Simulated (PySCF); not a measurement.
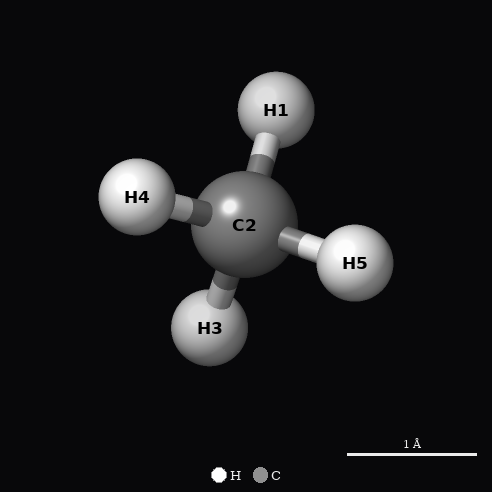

Computed geometry: PBE0-D4/def2-TZVP optimisation. No frequency run is at hand to confirm it as a minimum.

Q: What is the geometry at C2?

A: C2 has 4 neighbours (H1 at 1.09, H3 at 1.09, H4 at 1.09, H5 at 1.09 Å); the arrangement is tetrahedral.

The PBE0-D4/def2-TZVP relaxation behind this (5 atoms in its input) took 6.5 s (wall time) on 4 threads of Intel Xeon at 2.5 GHz. The host was shared with other jobs, which can slow a run.
